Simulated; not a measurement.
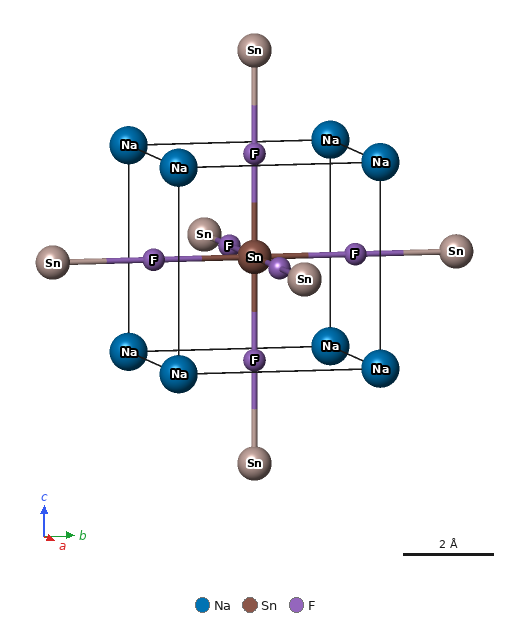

*The structure (ball-and-stick view of the cell of the calculation, seen slightly off an axis; neighbours outside the cell are drawn fainter). An atom can appear more than once, as a periodic image.*

Run report: NaSnF$_{3}$, single-point calculation

The run: single-point calculation of NaSnF$_{3}$ (Pm-3m, 5 atoms in the cell). Method and program: DFT, PBE, plane waves, PAW, no spin polarisation.

The structure was built on a prototype by a generator; it need not be a known phase. The geometry comes from this level: r2SCAN. It belongs to a series of runs on one base structure; here: scf.occupations = methfessel_paxton 0.2.

The program's output
```
scf.n_extra_bands = 5 over 22 filled bands (N_el = 44.0): the run solves 27 bands
Engine: dft, aarch64-unknown-linux-gnu
Pseudopotentials: kind: paw
Pseudopotential: Na, paw, valence charge 9, recommended cutoff 420 eV (normal), Na.paw
Pseudopotential: Sn, paw, valence charge 14, recommended cutoff 420 eV (normal), Sn.paw
Pseudopotential: F, paw, valence charge 7, recommended cutoff 420 eV (normal), F.paw
Functional definition: PBE
  parameter kappa = 0.804
  parameter beta = 0.06672455060314922
  exchange = pbe_x(kappa = kappa, mu = beta*pi^2/3)
  correlation = pbe_c(beta = beta)
Crystal: 5 atoms, lattice volume = 99.428 Å³
Basis set: ecut = 420 eV, 1935 PW (Γ), exchange–correlation on 64×64×64 points (8 copies of the dense FFT grid, shifted against one another)
Bands: 27, of which v1, the nominal top of the filled ones, is band 22 counted from 1 (21 counted from 0)
Symmetry: 48 space group operations
Space group: Pm-3m (ITA 221), of the structure as read, at distance tolerance 4.6e-5 Å
k-points: 10 of 64
Non-local potential: Na, projectors of the file, l = 0: 3, l = 1: 2, l = 2: 1
Non-local potential: Sn, projectors of the file, l = 0: 2, l = 1: 2, l = 2: 2, l = 3: 2
Non-local potential: F, projectors of the file, l = 0: 2, l = 1: 2, l = 2: 1
PAW form: soft (Blöchl's): semilocal exchange-correlation on the pseudo side does not see the compensation charge
PAW one-centre angular grid: Na, 110 points (default); XC on 64 Gauss nodes
PAW one-centre angular grid: Sn, 590 points (default); XC on 64 Gauss nodes
PAW one-centre angular grid: F, 110 points (default); XC on 64 Gauss nodes
Initial density: superposition of atomic densities (neutral atoms: chi_scale 0, normalization atom), corrected by the library's trained network
Initial wavefunctions: pseudopotential atomic-orbital guess
Functional: x = pbe(κ = 0.804, μ = 0.2195149727645171), c = pbe(β = 0.06672455060314922)
SCF iter   1: F=—  HF=-9938.376393 eV  |F-HF|=—  |Δ(HF+E_count)|=         —  Δρ=2.30e-3  dr2=3.10e-3  ethr=1.77e-3  ⟨swp⟩=6.0  Hψ=1255  notcnv=0
preconditioner: auto → Resta (q_TF=auto, 2.382 Å⁻¹)  ε∞=2.6  [insulator: Δε(μ)=0.897 eV  Ē_g=18.930 eV  σ=0.200 eV  W_gap=1.01  n_scr=26 (ndim 8)  ℏωp=24.1 eV  f_vac=0.290  D(μ)=-0.01/eV (n_scr^D=0)  ε∞_Penn≈2.6]
SCF iter   2: F=—  HF=-9938.375712 eV  |F-HF|=—  |Δ(HF+E_count)|=   6.81e-4  S|Δr|=    0.00e0  Δρ=1.13e-3  dr2=5.14e-4  ethr=7.04e-6  ⟨swp⟩=2.2  Hψ=472  notcnv=0
SCF iter   3: F=—  HF=-9938.375763 eV  |F-HF|=—  |Δ(HF+E_count)|=   5.09e-5  S|Δr|=    0.00e0  Δρ=4.78e-4  dr2=1.68e-4  ethr=1.17e-6  ⟨swp⟩=2.0  Hψ=347  notcnv=0
SCF iter   4: F=—  HF=-9938.375782 eV  |F-HF|=—  |Δ(HF+E_count)|=   1.88e-5  S|Δr|=    0.00e0  Δρ=7.47e-5  dr2=8.66e-6  ethr=3.81e-7  ⟨swp⟩=2.0  Hψ=367  notcnv=0
SCF iter   5: F=—  HF=-9938.376117 eV  |F-HF|=—  |Δ(HF+E_count)|=   3.35e-4  S|Δr|=    0.00e0  Δρ=2.33e-5  dr2=9.55e-7  ethr=1.97e-8  ⟨swp⟩=2.0  Hψ=488  notcnv=0
SCF iter   6: F=-9938.376117 eV  HF=-9938.376117 eV  |F-HF|=3.79e-8  |Δ(HF+E_count)|=   6.58e-8  S|Δr|=    0.00e0  Δρ=6.88e-6  dr2=2.98e-8  ethr=2.27e-10  ⟨swp⟩=5.6  Hψ=1331  notcnv=0
SCF 1 converged in 6 iterations: F = -9938.376117 eV  dr2 = 2.98e-8
  greatest PAW one-centre occupation: 0.999 electrons in one spin orbital (limit 2), on the Na atom at site 0 (counted from 0), in its partial waves of l = 0
```

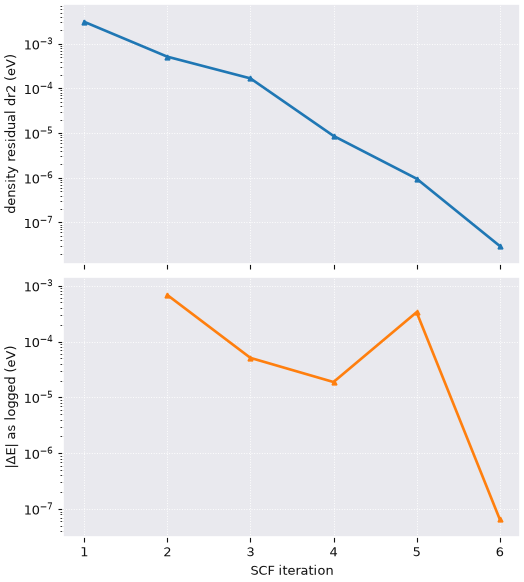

*Convergence of the self-consistent field: density residual dr2 and size of the energy change against the SCF iteration.*

The residual falls at every step.

```
SCF converged after 6 iterations
Stability not checked: this state was not tested for a lower state beside it, because cold or Methfessel-Paxton smearing, or corrected tetrahedra, fill the levels in a way that the test cannot read (fill_not_monotonic; see scf.lower_state_search)
Free energy (F): -9938.376117 eV
Harris-Foulkes:  -9938.376117 eV  (|F-HF|=3.79e-8)
Internal energy: -9938.376384 eV  (E = F + TS)
E sigma→0 (E₀):  -9938.376184 eV
Entropy (-TS):   0.000267 eV (0.053 meV/atom)
Fermi energy:    5.779551 eV
Step filling:    the computed levels leave a gap of 0.8493 eV = 4.2 smearing widths at the electron count; against every level under it full and every level over it empty, smearing changes F+E_penalty+E_count by +0.027 meV and its σ→0 estimate by -0.040 meV
--- Per-component energies (eV) ---
  E_band       = -518.229029
  E_kinetic    = 924.743860
  E_local      = -4547.596585  (includes V_loc(G=0)·N_el)
  E_nonlocal   = 301.269088
  E_hartree    = 1921.185348
  E_xc         = -663.047353
  E_vxc        = -454.879578  (∫ρ·V_xc dr)
  E_paw        = -4995.197559  (= ΣΔE_a)
  E_vpaw       = -584.150669  (= ΣTr[D̂ρ^β])
  E_aug_tail   = 0.006195  (compensation charges beyond the density's cutoff)
  E_ewald      = -2879.739378
  E_smearing   = 0.000267  (= −TS)
  E_closure    = 0.000000  (closes the sum)
  Σ components = -9938.376117   (vs F -9938.376117, Δ=0.00e0)
--- Forces (eV/Å), atoms counted from 1 ---
  atom   1  Na    -0.00000000     0.00000000     0.00000000
  atom   2  Sn     0.00000000    -0.00000000    -0.00000000
  atom   3  F      0.00000000    -0.00000000    -0.00000000
  atom   4  F      0.00000000    -0.00000000    -0.00000000
  atom   5  F      0.00000000    -0.00000000    -0.00000000
  max |Σ_I F_I| component: 6.20e-29 eV/Å
--- Stress (GPa, compression-positive) ---
        1.756886       0.000000       0.000000
       -0.000000       1.756886       0.000000
        0.000000       0.000000       1.756886
  P = ⅓ Tr σ = 1.7569 GPa (17.569 kbar)
--- Band table (eV; the first three rows and the last of 10) ---
  k-point 0: bands = ["-49.3164", "-21.2158", "-21.2158", "-21.2158", "-19.2026", "-19.1766", "-19.1766", "-16.7369", "-16.7369", "-16.7369", "-16.3510", "-16.3510", "-2.1149", "-2.1149", "-2.1149", "-0.2084", "-0.2084", "-0.2084", "-0.1703", "-0.1653", "-0.1653", "-0.1653", "6.2356", "10.1453", "10.1453", "10.1453", "11.6902"]
  k-point 1: bands = ["-49.3164", "-21.2170", "-21.2157", "-21.2157", "-19.1922", "-19.1760", "-19.0884", "-16.7387", "-16.7387", "-16.7369", "-16.4940", "-16.3509", "-2.6124", "-2.0498", "-2.0498", "-0.6970", "-0.2432", "-0.2432", "-0.2034", "-0.1819", "-0.1819", "1.3991", "6.4865", "9.0467", "10.1612", "10.1612", "11.7541"]
  k-point 2: bands = ["-49.3164", "-21.2183", "-21.2157", "-21.2157", "-19.1894", "-19.1754", "-18.9815", "-16.7404", "-16.7404", "-16.7368", "-16.6477", "-16.3509", "-2.9422", "-1.9797", "-1.9797", "-0.8065", "-0.2974", "-0.2974", "-0.2403", "-0.1831", "-0.1831", "2.6744", "6.2546", "9.1981", "10.1858", "10.1858", "10.1872"]
  k-point 9: bands = ["-49.3163", "-21.2168", "-21.2168", "-21.2168", "-18.9777", "-18.9777", "-18.9777", "-16.7833", "-16.7833", "-16.7440", "-16.7440", "-16.7440", "-4.8236", "-0.8607", "-0.8607", "-0.8607", "-0.4786", "-0.4786", "0.1607", "0.1607", "0.1607", "5.3863", "7.1997", "7.1997", "7.1997", "8.0904", "10.2532"]
```

This output came from the following input.

Input
```yaml
crystal:
  lattice:
    - [4.6327168354, 0.0, 0.0]
    - [0.0, 4.6327168354, 0.0]
    - [0.0, 0.0, 4.6327168354]
  atoms:
    - { symbol: Na, position: [0.0, 0.0, 0.0] }
    - { symbol: Sn, position: [0.5, 0.5, 0.5] }
    - { symbol: F, position: [0.5, 0.5, 0.0] }
    - { symbol: F, position: [0.5, 0.0, 0.5] }
    - { symbol: F, position: [0.0, 0.5, 0.5] }
kpoints:
  mp_grid: { grid: [4, 4, 4] }
hamiltonian:
  xc: pbe
scf:
  occupations: { method: methfessel_paxton, width: 0.2 }
  n_extra_bands: 5
output:
  forces: true
  stress: true
  eigenvalues: true
```

Launched with:
```bash
dft run input.yaml --threads 4 --pin off --max-ram 4608MiB --backend cpu --events-out ev --progress --plain --runs-dir out
```

Summary

- outcome: converged
- space group (tolerance 0.01 Å): Pm-3m (221)
- electrons treated: 44
- free energy: −9938.3761 eV
- Fermi energy: 5.780 eV
- band gap: 0.85 eV
- pressure: 1.76 GPa
- largest force (length of the vector): under 0.001 eV/Å
- hardware: 4 threads of Arm Neoverse V1, 112 GiB of memory available, shared host
- wall time: 0.65 s (CPU time 2 s)
- peak memory: 0.36 GiB

Settings chosen away from the usual ones: scf.occupations = methfessel_paxton 0.2.
